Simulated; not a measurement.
CH3Cl3Ti (SMILES [CH3][Ti]([Cl])([Cl])[Cl])

| atom | x (Å) | y (Å) | z (Å) |
| --- | --- | --- | --- |
| C | -0.7406 | -0.2098 | 0.7581 |
| Ti | 0.6522 | 0.1654 | -0.6587 |
| Cl | 2.2047 | -1.3245 | -0.3299 |
| Cl | -0.3940 | -0.0712 | -2.5527 |
| Cl | 1.3085 | 2.2052 | -0.2759 |
| H | -1.1123 | -1.2288 | 0.6178 |
| H | -0.2723 | -0.1060 | 1.7409 |
| H | -1.5540 | 0.5124 | 0.6445 |

Geometry: PBE0-D4/def2-TZVP.

Method: RKS PBE0-D4/def2-TZVPP.

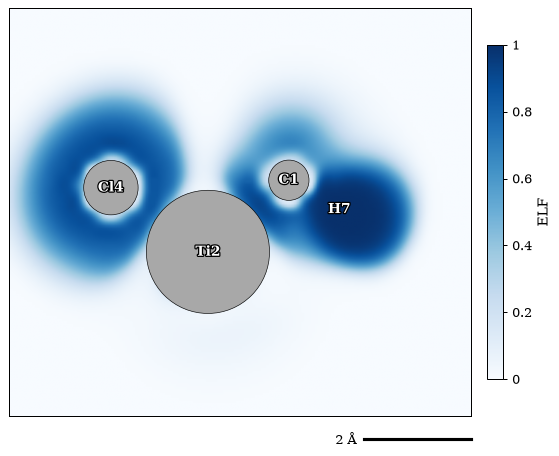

Figure 1. Electron localisation function on the plane of atoms C1, Ti2 and Cl4. Grey discs cover the atomic cores.

Question: What do the fields say about this system?

Answer:
- Atoms in the plane: C, Ti, Cl and H.
- C–Ti (2.02 Å): the ELF peaks at about 0.90 in the valence shell of C, 0.7 Å from its nucleus, and is about 0.65 at the midpoint.
- Ti–Cl (2.18 Å): the ELF peaks at about 0.85 in the valence shell of Cl, 0.8 Å from its nucleus, and is about 0.45 at the midpoint.
- C–H (1.09 Å): the ELF climbs to about 1 towards the hydrogen, as it does in any bond to H; a covalent bond by its length.

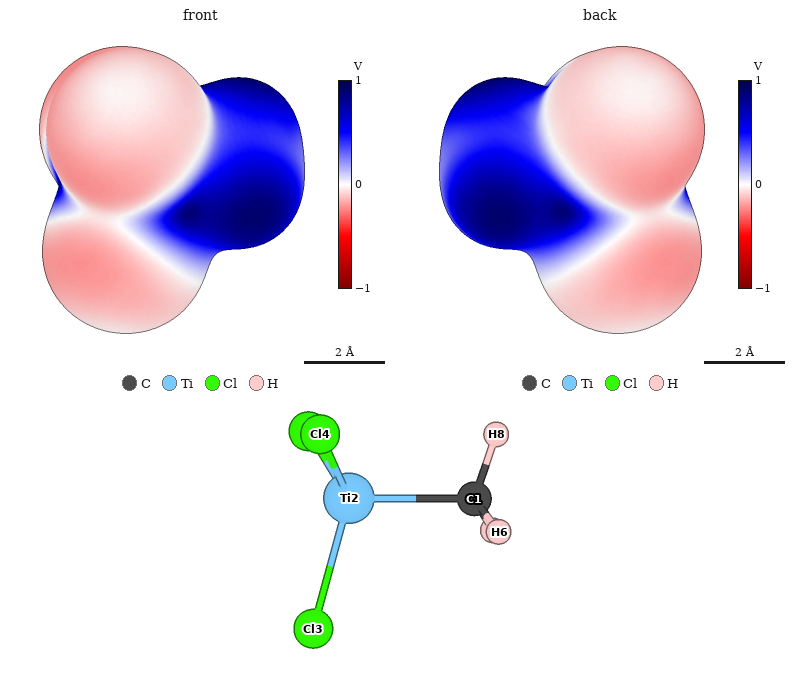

Figure 2. The electrostatic potential painted on the density surface at 0.001 e/bohr³, seen from the front and from behind; the colour scale runs from red (negative) to blue (positive). The bare structure is drawn below in the same view.

Question: Where is the surface potential most negative and most positive?

Answer: The most negative region (about −0.2 V) lies over Cl3, Cl4 and Cl5, the most positive (about +0.9 V, or +21 kcal/mol for a unit charge) over Ti2, H6, H7 and H8.

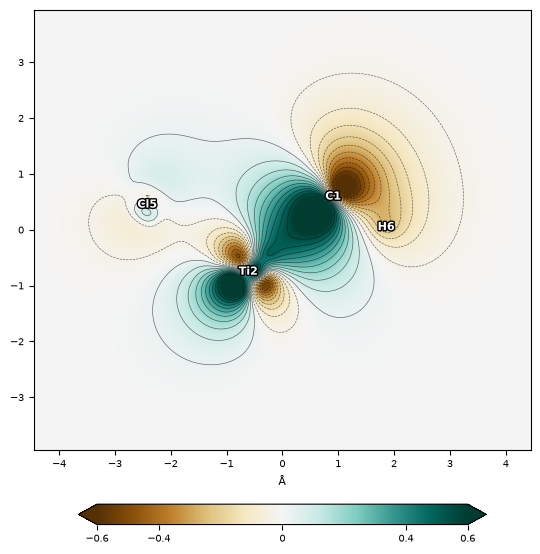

Figure 3. The HOMO on the plane of atoms C1, Ti2 and Cl5 (values in Å⁻³ᐟ²; the overall sign is arbitrary).

Question: What is the character of this orbital?

Answer: It lies mainly on C1 (about 50 %) and Ti2 (about 35 %). Its energy is −8.94 eV.

Cost: a run of the PBE0-D4/def2-TZVPP single point behind this (8 atoms in its input) took 4.3 s of wall time on 4 threads of AMD EPYC 7R43. Command: `dft run in.yaml --threads 4 --pin off --events-out ev --progress --plain --max-ram 10444MiB`. The host was shared with other jobs. The program was a development build.
